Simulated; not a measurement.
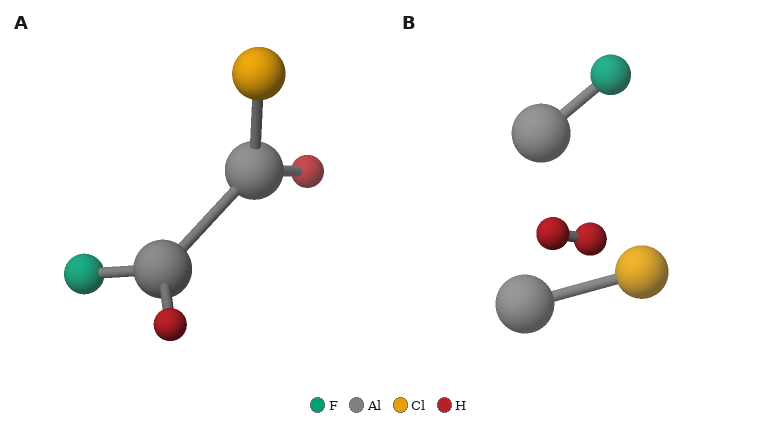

2 stationary structures of one formula. Geometries: PBE0-D4/def2-TZVP. Electronic energies: ωB97M-V/def2-TZVPP, without zero-point energy. No frequency run is at hand to confirm each as a minimum. Each is one conformer, not always the lowest.

Rank them by energy, lowest first.

Answer. A is lowest (C1); B lies 0.879 eV above it (C1).

Give E(B) − E(A) in eV at these levels too: RHF-CCSD(T) (frozen core)/def2-TZVPP; r2SCAN-D4/def2-TZVPP; PBE-D4/def2-TZVPP; PBE0-D4/def2-TZVP; B3LYP-D4/def2-TZVPP; PBE0-D4/def2-TZVPP; ωB97M-V/def2-TZVPP.

```tsv
level	E(B) − E(A) (eV)
RHF-CCSD(T) (frozen core)/def2-TZVPP	+1.162
r2SCAN-D4/def2-TZVPP	+1.319
PBE-D4/def2-TZVPP	+0.893
PBE0-D4/def2-TZVP	+1.132
B3LYP-D4/def2-TZVPP	+0.918
PBE0-D4/def2-TZVPP	+1.130
ωB97M-V/def2-TZVPP	+0.879
```

Time and hardware: 14 timed runs behind this (inputs of 6 atoms) took 1.6 s to 2.6 min of wall time each (median 3.5 s), on 2 threads of Arm Neoverse V2. The hosts were shared with other jobs. The program was a development build.
